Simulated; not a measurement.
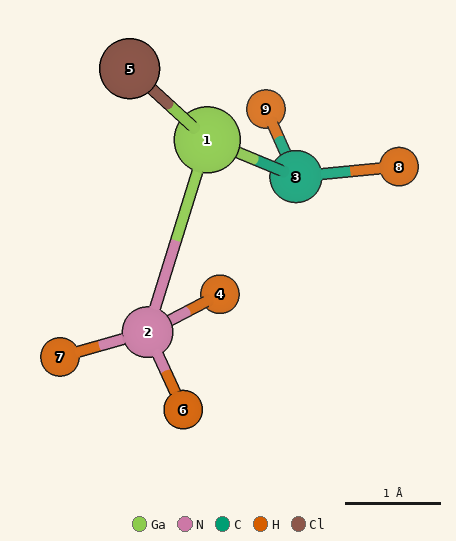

CH5ClGaN, before the constrained relaxation. A ball-and-stick model, seen from a free direction.

The reaction that was planned forms N2–H4 and breaks Ga1–N2, C3–H4 (atoms numbered from 1 in input order).

Level of theory: RKS PBE0-D4/def2-SVP.

The input:
```yaml
crystal:
  periodic: [false, false, false]
  atoms:
    - {symbol: Ga, position_ang: [-0.513300, 0.719600, 0.767700]}
    - {symbol: N, position_ang: [1.301700, -0.248000, 0.137300]}
    - {symbol: C, position_ang: [-1.162700, -0.320100, -0.837700]}
    - {symbol: H, position_ang: [0.340800, -0.576000, -0.638700]}
    - {symbol: Cl, position_ang: [-0.194500, 1.924700, 2.479500]}
    - {symbol: H, position_ang: [2.057100, 0.212600, -0.361800]}
    - {symbol: H, position_ang: [1.710400, -1.055000, 0.599100]}
    - {symbol: H, position_ang: [-1.578700, 0.357300, -1.592500]}
    - {symbol: H, position_ang: [-1.960700, -1.015200, -0.552900]}
basis:
  gaussian: {orbitals: def2-SVP}
hamiltonian: {xc: pbe0, dispersion: d4}
relax: {f_tol: 0.04, max_steps: 150, escape_saddle: false, constraints: [{distance: [1, 3]}, {distance: [0, 1]}, {distance: [2, 3]}]}
```

Launched with:
```bash
dft run in.yaml --threads 4 --pin off --events-out ev --progress --plain --max-ram 9574MiB
```

Where does the constrained relaxation end?

Answer. The atom that moves furthest after the best rigid fit is N2 (0.078 Å). Largest moves by element: N 0.078 Å, Ga 0.071 Å, H 0.058 Å, C 0.049 Å, Cl 0.044 Å. Among the contacts that change: Ga1–C3 2.020 → 1.920 Å, Ga1–Cl5 2.118 → 2.149 Å, C3–H9 1.096 → 1.105 Å, C3–H8 1.096 → 1.105 Å. Bond angles that change, for instance: H4–N2–H6 112.2° → 118.3°, Ga1–N2–H6 124.6° → 120.3°, Ga1–N2–H7 124.3° → 120.1°. Over 4 geometry steps the energy falls by 0.108 eV. Largest force component left free by the constraints: 1.3 eV/Å at the start, 0.0086 eV/Å at the end.

The structure at the end:

```xyz
9

Ga   -0.4972    0.6756    0.7141
N     1.3132   -0.2960    0.0767
C    -1.1743   -0.2902   -0.8003
H     0.3263   -0.6034   -0.6748
Cl   -0.2257    1.9095    2.4523
H     2.0764    0.2500   -0.3255
H     1.7281   -1.0327    0.6491
H    -1.5756    0.3881   -1.5749
H    -1.9711   -1.0012   -0.5168
```

After the run, drawn alike:

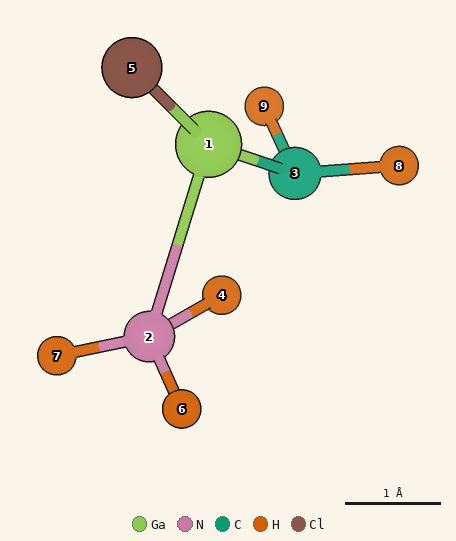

A run of the PBE0-D4/def2-SVP calculation behind this (9 atoms in its input) took 16 s on 4 threads of Arm Neoverse N1. The host was shared, and the program was a development build.
